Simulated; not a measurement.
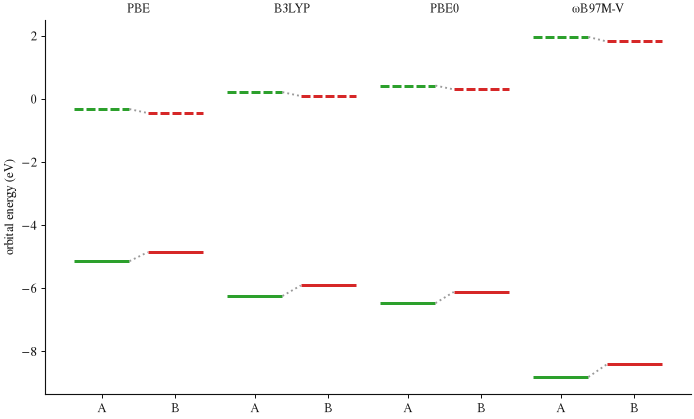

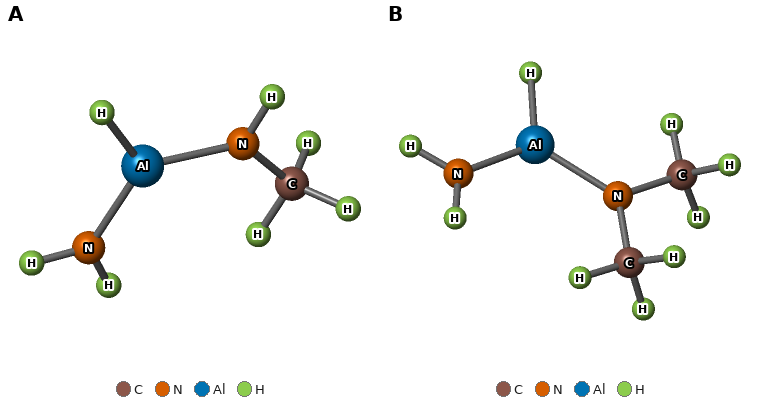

One change: A, CH₇AlN₂ (SMILES C[NH][AlH][NH2]), becomes B, C₂H₉AlN₂ (SMILES C[N](C)[AlH][NH2]). H on N is replaced by CH₃. HOMO (solid) and LUMO (dashed) computed in def2-TZVPP at PBE0-D4/def2-TZVP geometries, both minima by their frequencies, gas phase. Empty levels above zero depend strongly on the basis.

Q: What does the change do to HOMO and LUMO?

A: PBE: the HOMO rises by 0.29 eV, the LUMO falls by 0.13 eV, and the separation goes from 4.82 to 4.41 eV. B3LYP: the HOMO rises by 0.33 eV, the LUMO falls by 0.12 eV, and the separation goes from 6.46 to 6.00 eV. PBE0: the HOMO rises by 0.36 eV, the LUMO falls by 0.12 eV, and the separation goes from 6.90 to 6.42 eV. ωB97M-V: the HOMO rises by 0.40 eV, the LUMO falls by 0.14 eV, and the separation goes from 10.77 to 10.23 eV.

Q: Do the functionals agree on the effect?

A: They agree on the direction for both levels; the HOMO shift lies between 0.29 and 0.40 eV and the LUMO shift between −0.14 and −0.12 eV, while the separations themselves differ by up to 6.0 eV between functionals.

Note: one conformer of each flexible molecule.
